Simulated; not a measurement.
# Counting the atoms in a cell of BiSb

BiSb in the cubic space group Fm3̄m; a = 6.396 Å. This is the relaxed structure, by PBE.

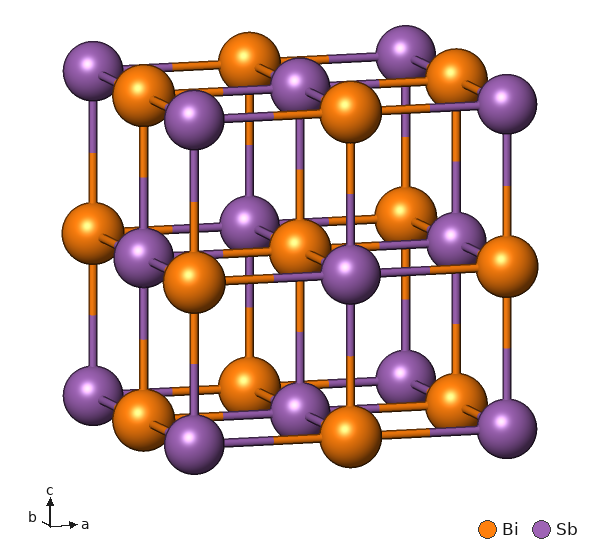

The picture shows more atoms than one cell owns: a corner is shared by eight cells, an edge by four and a face by two. That gives:

| element | place | drawn | share of each | atoms |
| --- | --- | --- | --- | --- |
| Bi | on an edge | 12 | 1/4 | 3 |
| Bi | inside | 1 | 1 | 1 |
| Sb | at a corner | 8 | 1/8 | 1 |
| Sb | on a face | 6 | 1/2 | 3 |

So the cell holds 4 Bi and 4 Sb, which is four formula units of BiSb.

Its volume is 261.61 Å³ and the atoms in it weigh 1322.96 u, so the density is 1322.96 × 1.6605 / 261.61 = 8.40 g/cm³.

This arrangement was built for the calculation; it isn't taken from a measured crystal.

Run time: 5.5 s on 4 threads of Arm Neoverse V2, shared host (cell relaxation, PBE, BiSb, 2 atoms, k-mesh 12×12×12, cutoff 420 eV).
